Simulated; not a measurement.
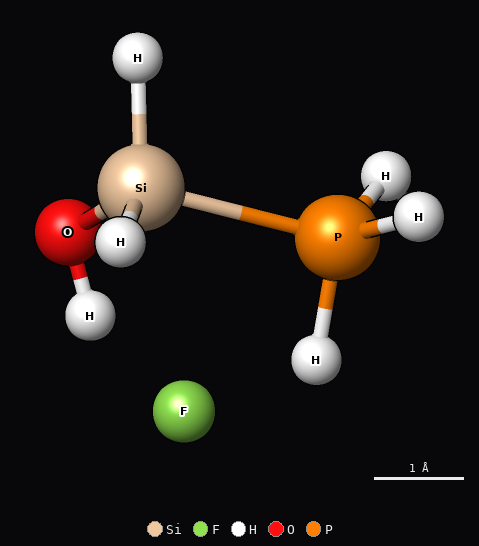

The input geometry (ball-and-stick view, seen at a tilt). Bond lengths as drawn: H–O 0.98 Å, H–P 1.40 to 1.43 Å, H–Si 1.47 Å, O–Si 1.61 Å and P–Si 2.33 Å.

**Molecular dynamics, with input and output: SiPH6OF (part 1 of 4)**

- system: SiPH6OF
- method: RHF/def2-SVP

It belongs to a series of runs on one base structure; here: dynamics from the highest image of the converged band.

Input:
```yaml
crystal:
  periodic: [false, false, false]
  atoms:
    - { symbol: Si, position_ang: [0.13907, -0.332873, -0.535221] }
    - { symbol: F, position_ang: [-0.836247, -0.757272, 1.956235] }
    - { symbol: H, position_ang: [0.673988, -0.528798, -1.893638] }
    - { symbol: H, position_ang: [0.495411, 0.999434, -0.032599] }
    - { symbol: O, position_ang: [-1.379354, -0.861519, -0.432818] }
    - { symbol: H, position_ang: [-1.572249, -0.882424, 0.529294] }
    - { symbol: P, position_ang: [1.36386, -1.749608, 0.857298] }
    - { symbol: H, position_ang: [1.401996, -3.075942, 0.418187] }
    - { symbol: H, position_ang: [2.714305, -1.431631, 1.033015] }
    - { symbol: H, position_ang: [0.548019, -1.575866, 2.023447] }
basis:
  gaussian: { orbitals: def2-SVP }
hamiltonian:
  xc: hf
md:
  timestep: 0.5
  n_steps: 200
  ensemble: nve
  temperature: 300.0
  initial_velocities: maxwell_boltzmann
  seed: 10782
```

Machine: 1 thread of Intel Xeon @ 2.50GHz (Skylake/Cascade Lake), 32 GiB of memory available, shared host.

Command:
```bash
dft run input.yaml --threads 1 --pin off --max-ram 2048MiB --backend cpu --events-out ev --progress --plain --runs-dir out
```

Log:
```
Engine: dft, x86_64-unknown-linux-gnu
Functional definition: HF
  exchange = exact_x
  correlation = 0
963 factors; integrals over basis functions are off by at most 3.3e-4 eV
mean field evaluation 1: about -21957.5893 eV, gradient 4.6e1 eV
mean field evaluation 2: about -21957.6284 eV, gradient 4.6e1 eV
mean field evaluation 4: about -21962.2000 eV, gradient 2.9e0 eV
mean field evaluation 8: about -21962.2529 eV, gradient 1.6e-1 eV
mean field -21962.25307027 eV, -807.0979137825 hartree, gradient 4.9e-5 eV, S^2 0.000000; 0 other end points of the search recorded, 0 dependent functions left out
the calculation of the forces begins
reference -21962.25307027 eV, -807.0979137825 hartree; 26, 26 occupied and 68, 68 virtual orbitals, 963 factors
md step     0: t =     0.00 fs  T =   300.0 K  F+E_penalty+E_count = -21962.25307027 eV  E_kin = 0.310224 eV  conserved = -21961.94284627 eV  (35 SCF iters)
these checks for a lower state are left out or cut short: starts, cluster_reference, orbital_swaps, neighbouring_geometries, increment
963 factors; integrals over basis functions are off by at most 3.3e-4 eV
mean field evaluation 16: about -21962.2444 eV, gradient 6.2e-4 eV
mean field -21962.24436684 eV, -807.0975939374 hartree, gradient 4.9e-6 eV, S^2 0.000000; 0 other end points of the search recorded, 0 dependent functions left out
the calculation of the forces begins
reference -21962.24436684 eV, -807.0975939374 hartree; 26, 26 occupied and 68, 68 virtual orbitals, 963 factors
md step     1: t =     0.50 fs  T =   291.8 K  F+E_penalty+E_count = -21962.24436684 eV  E_kin = 0.301737 eV  conserved = -21961.94263004 eV  (37 SCF iters)
[... from here on the SCF iterations and repeated set-up lines of each step are left out, up to the last step ...]
md step     2: t =     1.00 fs  T =   269.5 K  F+E_penalty+E_count = -21962.22092948 eV  E_kin = 0.278679 eV  conserved = -21961.94225069 eV  (38 SCF iters)
md step     3: t =     1.50 fs  T =   238.5 K  F+E_penalty+E_count = -21962.18841944 eV  E_kin = 0.246591 eV  conserved = -21961.94182800 eV  (37 SCF iters)
md step     4: t =     2.00 fs  T =   204.9 K  F+E_penalty+E_count = -21962.15333036 eV  E_kin = 0.211875 eV  conserved = -21961.94145520 eV  (37 SCF iters)
md step     5: t =     2.50 fs  T =   174.3 K  F+E_penalty+E_count = -21962.12148168 eV  E_kin = 0.180291 eV  conserved = -21961.94119052 eV  (37 SCF iters)
md step     6: t =     3.00 fs  T =   150.8 K  F+E_penalty+E_count = -21962.09704786 eV  E_kin = 0.155986 eV  conserved = -21961.94106175 eV  (37 SCF iters)
md step     7: t =     3.50 fs  T =   136.4 K  F+E_penalty+E_count = -21962.08207064 eV  E_kin = 0.140997 eV  conserved = -21961.94107368 eV  (37 SCF iters)
md step     8: t =     4.00 fs  T =   130.7 K  F+E_penalty+E_count = -21962.07637176 eV  E_kin = 0.135163 eV  conserved = -21961.94120869 eV  (37 SCF iters)
md step     9: t =     4.50 fs  T =   131.9 K  F+E_penalty+E_count = -21962.07785591 eV  E_kin = 0.136433 eV  conserved = -21961.94142293 eV  (36 SCF iters)
md step    10: t =     5.00 fs  T =   136.9 K  F+E_penalty+E_count = -21962.08324196 eV  E_kin = 0.141597 eV  conserved = -21961.94164534 eV  (36 SCF iters)
md step    11: t =     5.50 fs  T =   142.5 K  F+E_penalty+E_count = -21962.08919406 eV  E_kin = 0.147399 eV  conserved = -21961.94179487 eV  (37 SCF iters)
md step    12: t =     6.00 fs  T =   146.7 K  F+E_penalty+E_count = -21962.09356329 eV  E_kin = 0.151742 eV  conserved = -21961.94182081 eV  (37 SCF iters)
md step    13: t =     6.50 fs  T =   149.3 K  F+E_penalty+E_count = -21962.09610994 eV  E_kin = 0.154359 eV  conserved = -21961.94175066 eV  (37 SCF iters)
md step    14: t =     7.00 fs  T =   151.2 K  F+E_penalty+E_count = -21962.09802631 eV  E_kin = 0.156332 eV  conserved = -21961.94169467 eV  (37 SCF iters)
md step    15: t =     7.50 fs  T =   153.3 K  F+E_penalty+E_count = -21962.10027282 eV  E_kin = 0.158506 eV  conserved = -21961.94176698 eV  (37 SCF iters)
md step    16: t =     8.00 fs  T =   154.7 K  F+E_penalty+E_count = -21962.10192945 eV  E_kin = 0.159961 eV  conserved = -21961.94196813 eV  (37 SCF iters)
md step    17: t =     8.50 fs  T =   152.8 K  F+E_penalty+E_count = -21962.10021096 eV  E_kin = 0.158054 eV  conserved = -21961.94215734 eV  (36 SCF iters)
md step    18: t =     9.00 fs  T =   145.4 K  F+E_penalty+E_count = -21962.09253555 eV  E_kin = 0.150380 eV  conserved = -21961.94215536 eV  (59 SCF iters)
md step    19: t =     9.50 fs  T =   132.8 K  F+E_penalty+E_count = -21962.07916279 eV  E_kin = 0.137280 eV  conserved = -21961.94188263 eV  (38 SCF iters)
md step    20: t =    10.00 fs  T =   118.9 K  F+E_penalty+E_count = -21962.06437315 eV  E_kin = 0.122956 eV  conserved = -21961.94141765 eV  (37 SCF iters)
md step    21: t =    10.50 fs  T =   110.6 K  F+E_penalty+E_count = -21962.05532651 eV  E_kin = 0.114386 eV  conserved = -21961.94094086 eV  (37 SCF iters)
md step    22: t =    11.00 fs  T =   114.8 K  F+E_penalty+E_count = -21962.05935978 eV  E_kin = 0.118729 eV  conserved = -21961.94063092 eV  (37 SCF iters)
md step    23: t =    11.50 fs  T =   136.1 K  F+E_penalty+E_count = -21962.08127214 eV  E_kin = 0.140695 eV  conserved = -21961.94057697 eV  (37 SCF iters)
md step    24: t =    12.00 fs  T =   175.2 K  F+E_penalty+E_count = -21962.12191417 eV  E_kin = 0.181161 eV  conserved = -21961.94075315 eV  (37 SCF iters)
md step    25: t =    12.50 fs  T =   229.6 K  F+E_penalty+E_count = -21962.17850981 eV  E_kin = 0.237457 eV  conserved = -21961.94105266 eV  (36 SCF iters)
md step    26: t =    13.00 fs  T =   294.9 K  F+E_penalty+E_count = -21962.24625823 eV  E_kin = 0.304914 eV  conserved = -21961.94134449 eV  (35 SCF iters)
md step    27: t =    13.50 fs  T =   366.4 K  F+E_penalty+E_count = -21962.32039468 eV  E_kin = 0.378880 eV  conserved = -21961.94151421 eV  (35 SCF iters)
md step    28: t =    14.00 fs  T =   441.6 K  F+E_penalty+E_count = -21962.39810765 eV  E_kin = 0.456635 eV  conserved = -21961.94147309 eV  (33 SCF iters)
md step    29: t =    14.50 fs  T =   521.2 K  F+E_penalty+E_count = -21962.48011283 eV  E_kin = 0.538941 eV  conserved = -21961.94117194 eV  (34 SCF iters)
md step    30: t =    15.00 fs  T =   610.1 K  F+E_penalty+E_count = -21962.57158400 eV  E_kin = 0.630891 eV  conserved = -21961.94069277 eV  (34 SCF iters)
md step    31: t =    15.50 fs  T =   716.1 K  F+E_penalty+E_count = -21962.68101278 eV  E_kin = 0.740526 eV  conserved = -21961.94048665 eV  (33 SCF iters)
md step    32: t =    16.00 fs  T =   843.1 K  F+E_penalty+E_count = -21962.81355283 eV  E_kin = 0.871807 eV  conserved = -21961.94174602 eV  (33 SCF iters)
md step    33: t =    16.50 fs  T =   974.3 K  F+E_penalty+E_count = -21962.95409437 eV  E_kin = 1.007541 eV  conserved = -21961.94655318 eV  (32 SCF iters)
md step    34: t =    17.00 fs  T =  1048.0 K  F+E_penalty+E_count = -21963.04019146 eV  E_kin = 1.083740 eV  conserved = -21961.95645157 eV  (31 SCF iters)
md step    35: t =    17.50 fs  T =   953.0 K  F+E_penalty+E_count = -21962.95158776 eV  E_kin = 0.985437 eV  conserved = -21961.96615100 eV  (31 SCF iters)
md step    36: t =    18.00 fs  T =   631.3 K  F+E_penalty+E_count = -21962.60879758 eV  E_kin = 0.652865 eV  conserved = -21961.95593284 eV  (32 SCF iters)
md step    37: t =    18.50 fs  T =   301.3 K  F+E_penalty+E_count = -21962.23464656 eV  E_kin = 0.311538 eV  conserved = -21961.92310854 eV  (23 SCF iters)
md step    38: t =    19.00 fs  T =   356.6 K  F+E_penalty+E_count = -21962.29397488 eV  E_kin = 0.368705 eV  conserved = -21961.92526943 eV  (23 SCF iters)
md step    39: t =    19.50 fs  T =   773.3 K  F+E_penalty+E_count = -21962.75797589 eV  E_kin = 0.799659 eV  conserved = -21961.95831680 eV  (31 SCF iters)
md step    40: t =    20.00 fs  T =  1145.6 K  F+E_penalty+E_count = -21963.15165039 eV  E_kin = 1.184666 eV  conserved = -21961.96698458 eV  (31 SCF iters)
md step    41: t =    20.50 fs  T =  1271.8 K  F+E_penalty+E_count = -21963.27264479 eV  E_kin = 1.315194 eV  conserved = -21961.95745053 eV  (33 SCF iters)
md step    42: t =    21.00 fs  T =  1213.4 K  F+E_penalty+E_count = -21963.20292542 eV  E_kin = 1.254754 eV  conserved = -21961.94817159 eV  (32 SCF iters)
md step    43: t =    21.50 fs  T =  1077.6 K  F+E_penalty+E_count = -21963.05779386 eV  E_kin = 1.114352 eV  conserved = -21961.94344218 eV  (32 SCF iters)
md step    44: t =    22.00 fs  T =   927.9 K  F+E_penalty+E_count = -21962.90123363 eV  E_kin = 0.959495 eV  conserved = -21961.94173843 eV  (34 SCF iters)
md step    45: t =    22.50 fs  T =   788.8 K  F+E_penalty+E_count = -21962.75692017 eV  E_kin = 0.815631 eV  conserved = -21961.94128942 eV  (34 SCF iters)
md step    46: t =    23.00 fs  T =   667.3 K  F+E_penalty+E_count = -21962.63109805 eV  E_kin = 0.690000 eV  conserved = -21961.94109761 eV  (35 SCF iters)
md step    47: t =    23.50 fs  T =   566.5 K  F+E_penalty+E_count = -21962.52661760 eV  E_kin = 0.585849 eV  conserved = -21961.94076852 eV  (34 SCF iters)
md step    48: t =    24.00 fs  T =   491.6 K  F+E_penalty+E_count = -21962.44858256 eV  E_kin = 0.508306 eV  conserved = -21961.94027687 eV  (35 SCF iters)
md step    49: t =    24.50 fs  T =   449.5 K  F+E_penalty+E_count = -21962.40461570 eV  E_kin = 0.464839 eV  conserved = -21961.93977712 eV  (36 SCF iters)
md step    50: t =    25.00 fs  T =   447.8 K  F+E_penalty+E_count = -21962.40250148 eV  E_kin = 0.463081 eV  conserved = -21961.93942007 eV  (35 SCF iters)
md step    51: t =    25.50 fs  T =   491.9 K  F+E_penalty+E_count = -21962.44792825 eV  E_kin = 0.508707 eV  conserved = -21961.93922125 eV  (35 SCF iters)
md step    52: t =    26.00 fs  T =   585.2 K  F+E_penalty+E_count = -21962.54424404 eV  E_kin = 0.605165 eV  conserved = -21961.93907924 eV  (34 SCF iters)
md step    53: t =    26.50 fs  T =   730.1 K  F+E_penalty+E_count = -21962.69394371 eV  E_kin = 0.754968 eV  conserved = -21961.93897539 eV  (34 SCF iters)
md step    54: t =    27.00 fs  T =   928.0 K  F+E_penalty+E_count = -21962.89895958 eV  E_kin = 0.959637 eV  conserved = -21961.93932283 eV  (35 SCF iters)
md step    55: t =    27.50 fs  T =  1173.2 K  F+E_penalty+E_count = -21963.15465299 eV  E_kin = 1.213186 eV  conserved = -21961.94146667 eV  (33 SCF iters)
md step    56: t =    28.00 fs  T =  1433.5 K  F+E_penalty+E_count = -21963.43060158 eV  E_kin = 1.482401 eV  conserved = -21961.94820049 eV  (33 SCF iters)
md step    57: t =    28.50 fs  T =  1615.5 K  F+E_penalty+E_count = -21963.63329096 eV  E_kin = 1.670507 eV  conserved = -21961.96278434 eV  (32 SCF iters)
md step    58: t =    29.00 fs  T =  1542.8 K  F+E_penalty+E_count = -21963.57555573 eV  E_kin = 1.595428 eV  conserved = -21961.98012793 eV  (32 SCF iters)
md step    59: t =    29.50 fs  T =  1090.3 K  F+E_penalty+E_count = -21963.09514598 eV  E_kin = 1.127450 eV  conserved = -21961.96769592 eV  (32 SCF iters)
md step    60: t =    30.00 fs  T =   575.4 K  F+E_penalty+E_count = -21962.50706951 eV  E_kin = 0.595009 eV  conserved = -21961.91206025 eV  (33 SCF iters)
md step    61: t =    30.50 fs  T =   640.2 K  F+E_penalty+E_count = -21962.58372565 eV  E_kin = 0.662023 eV  conserved = -21961.92170277 eV  (33 SCF iters)
md step    62: t =    31.00 fs  T =  1188.0 K  F+E_penalty+E_count = -21963.20313374 eV  E_kin = 1.228460 eV  conserved = -21961.97467363 eV  (33 SCF iters)
md step    63: t =    31.50 fs  T =  1563.6 K  F+E_penalty+E_count = -21963.59495567 eV  E_kin = 1.616872 eV  conserved = -21961.97808378 eV  (32 SCF iters)
md step    64: t =    32.00 fs  T =  1559.5 K  F+E_penalty+E_count = -21963.57246969 eV  E_kin = 1.612655 eV  conserved = -21961.95981430 eV  (32 SCF iters)
md step    65: t =    32.50 fs  T =  1339.0 K  F+E_penalty+E_count = -21963.33122194 eV  E_kin = 1.384623 eV  conserved = -21961.94659934 eV  (32 SCF iters)
md step    66: t =    33.00 fs  T =  1071.6 K  F+E_penalty+E_count = -21963.04883300 eV  E_kin = 1.108081 eV  conserved = -21961.94075199 eV  (33 SCF iters)
md step    67: t =    33.50 fs  T =   842.6 K  F+E_penalty+E_count = -21962.81027217 eV  E_kin = 0.871317 eV  conserved = -21961.93895498 eV  (34 SCF iters)
md step    68: t =    34.00 fs  T =   681.1 K  F+E_penalty+E_count = -21962.64302915 eV  E_kin = 0.704345 eV  conserved = -21961.93868389 eV  (33 SCF iters)
md step    69: t =    34.50 fs  T =   592.9 K  F+E_penalty+E_count = -21962.55177643 eV  E_kin = 0.613095 eV  conserved = -21961.93868111 eV  (36 SCF iters)
md step    70: t =    35.00 fs  T =   578.7 K  F+E_penalty+E_count = -21962.53687971 eV  E_kin = 0.598380 eV  conserved = -21961.93849981 eV  (35 SCF iters)
md step    71: t =    35.50 fs  T =   641.3 K  F+E_penalty+E_count = -21962.60125460 eV  E_kin = 0.663109 eV  conserved = -21961.93814513 eV  (35 SCF iters)
md step    72: t =    36.00 fs  T =   785.6 K  F+E_penalty+E_count = -21962.75035611 eV  E_kin = 0.812402 eV  conserved = -21961.93795405 eV  (33 SCF iters)
md step    73: t =    36.50 fs  T =  1013.7 K  F+E_penalty+E_count = -21962.98697896 eV  E_kin = 1.048210 eV  conserved = -21961.93876859 eV  (33 SCF iters)
md step    74: t =    37.00 fs  T =  1311.5 K  F+E_penalty+E_count = -21963.29857082 eV  E_kin = 1.356163 eV  conserved = -21961.94240799 eV  (33 SCF iters)
md step    75: t =    37.50 fs  T =  1623.6 K  F+E_penalty+E_count = -21963.63106513 eV  E_kin = 1.678937 eV  conserved = -21961.95212848 eV  (32 SCF iters)
md step    76: t =    38.00 fs  T =  1814.4 K  F+E_penalty+E_count = -21963.84685443 eV  E_kin = 1.876213 eV  conserved = -21961.97064111 eV  (34 SCF iters)
md step    77: t =    38.50 fs  T =  1668.2 K  F+E_penalty+E_count = -21963.71169513 eV  E_kin = 1.725009 eV  conserved = -21961.98668567 eV  (31 SCF iters)
md step    78: t =    39.00 fs  T =  1120.2 K  F+E_penalty+E_count = -21963.11491184 eV  E_kin = 1.158335 eV  conserved = -21961.95657700 eV  (31 SCF iters)
md step    79: t =    39.50 fs  T =   696.5 K  F+E_penalty+E_count = -21962.61907370 eV  E_kin = 0.720273 eV  conserved = -21961.89880118 eV  (31 SCF iters)
md step    80: t =    40.00 fs  T =  1009.5 K  F+E_penalty+E_count = -21962.98315085 eV  E_kin = 1.043910 eV  conserved = -21961.93924085 eV  (33 SCF iters)
md step    81: t =    40.50 fs  T =  1650.8 K  F+E_penalty+E_count = -21963.69253886 eV  E_kin = 1.707033 eV  conserved = -21961.98550583 eV  (31 SCF iters)
md step    82: t =    41.00 fs  T =  1957.2 K  F+E_penalty+E_count = -21964.00061894 eV  E_kin = 2.023902 eV  conserved = -21961.97671649 eV  (32 SCF iters)
md step    83: t =    41.50 fs  T =  1870.0 K  F+E_penalty+E_count = -21963.89103190 eV  E_kin = 1.933694 eV  conserved = -21961.95733776 eV  (32 SCF iters)
md step    84: t =    42.00 fs  T =  1595.1 K  F+E_penalty+E_count = -21963.59527672 eV  E_kin = 1.649470 eV  conserved = -21961.94580713 eV  (32 SCF iters)
md step    85: t =    42.50 fs  T =  1290.2 K  F+E_penalty+E_count = -21963.27488417 eV  E_kin = 1.334157 eV  conserved = -21961.94072720 eV  (32 SCF iters)
md step    86: t =    43.00 fs  T =  1032.3 K  F+E_penalty+E_count = -21963.00613814 eV  E_kin = 1.067471 eV  conserved = -21961.93866722 eV  (33 SCF iters)
md step    87: t =    43.50 fs  T =   854.7 K  F+E_penalty+E_count = -21962.82154546 eV  E_kin = 0.883828 eV  conserved = -21961.93771765 eV  (34 SCF iters)
md step    88: t =    44.00 fs  T =   773.1 K  F+E_penalty+E_count = -21962.73661528 eV  E_kin = 0.799481 eV  conserved = -21961.93713447 eV  (34 SCF iters)
md step    89: t =    44.50 fs  T =   796.8 K  F+E_penalty+E_count = -21962.76074674 eV  E_kin = 0.823941 eV  conserved = -21961.93680578 eV  (35 SCF iters)
md step    90: t =    45.00 fs  T =   930.0 K  F+E_penalty+E_count = -21962.89881453 eV  E_kin = 0.961745 eV  conserved = -21961.93706921 eV  (34 SCF iters)
md step    91: t =    45.50 fs  T =  1167.3 K  F+E_penalty+E_count = -21963.14598025 eV  E_kin = 1.207096 eV  conserved = -21961.93888410 eV  (33 SCF iters)
md step    92: t =    46.00 fs  T =  1478.8 K  F+E_penalty+E_count = -21963.47348540 eV  E_kin = 1.529184 eV  conserved = -21961.94430121 eV  (33 SCF iters)
md step    93: t =    46.50 fs  T =  1782.4 K  F+E_penalty+E_count = -21963.79983086 eV  E_kin = 1.843102 eV  conserved = -21961.95672889 eV  (33 SCF iters)
md step    94: t =    47.00 fs  T =  1907.5 K  F+E_penalty+E_count = -21963.94987116 eV  E_kin = 1.972513 eV  conserved = -21961.97735828 eV  (30 SCF iters)
md step    95: t =    47.50 fs  T =  1631.3 K  F+E_penalty+E_count = -21963.67404904 eV  E_kin = 1.686933 eV  conserved = -21961.98711574 eV  (30 SCF iters)
md step    96: t =    48.00 fs  T =  1004.5 K  F+E_penalty+E_count = -21962.97842551 eV  E_kin = 1.038771 eV  conserved = -21961.93965410 eV  (30 SCF iters)
md step    97: t =    48.50 fs  T =   708.3 K  F+E_penalty+E_count = -21962.62996853 eV  E_kin = 0.732417 eV  conserved = -21961.89755185 eV  (32 SCF iters)
md step    98: t =    49.00 fs  T =  1166.4 K  F+E_penalty+E_count = -21963.16352671 eV  E_kin = 1.206114 eV  conserved = -21961.95741292 eV  (33 SCF iters)
md step    99: t =    49.50 fs  T =  1745.9 K  F+E_penalty+E_count = -21963.79391137 eV  E_kin = 1.805368 eV  conserved = -21961.98854342 eV  (31 SCF iters)
md step   100: t =    50.00 fs  T =  1901.9 K  F+E_penalty+E_count = -21963.93930303 eV  E_kin = 1.966743 eV  conserved = -21961.97256026 eV  (31 SCF iters)
md step   101: t =    50.50 fs  T =  1696.8 K  F+E_penalty+E_count = -21963.70855763 eV  E_kin = 1.754601 eV  conserved = -21961.95395642 eV  (31 SCF iters)
md step   102: t =    51.00 fs  T =  1350.2 K  F+E_penalty+E_count = -21963.33988049 eV  E_kin = 1.396177 eV  conserved = -21961.94370394 eV  (32 SCF iters)
md step   103: t =    51.50 fs  T =  1008.4 K  F+E_penalty+E_count = -21962.98180815 eV  E_kin = 1.042753 eV  conserved = -21961.93905472 eV  (34 SCF iters)
md step   104: t =    52.00 fs  T =   743.8 K  F+E_penalty+E_count = -21962.70613169 eV  E_kin = 0.769135 eV  conserved = -21961.93699641 eV  (33 SCF iters)
md step   105: t =    52.50 fs  T =   590.0 K  F+E_penalty+E_count = -21962.54612544 eV  E_kin = 0.610091 eV  conserved = -21961.93603405 eV  (34 SCF iters)
md step   106: t =    53.00 fs  T =   562.8 K  F+E_penalty+E_count = -21962.51767086 eV  E_kin = 0.581999 eV  conserved = -21961.93567192 eV  (27 SCF iters)
```

Cost: the run behind this (10 atoms in its input) took 7.4 min of wall time on one thread of Intel Xeon Platinum 8259CL (Skylake/Cascade Lake). The machine was shared, and the program was a development build.
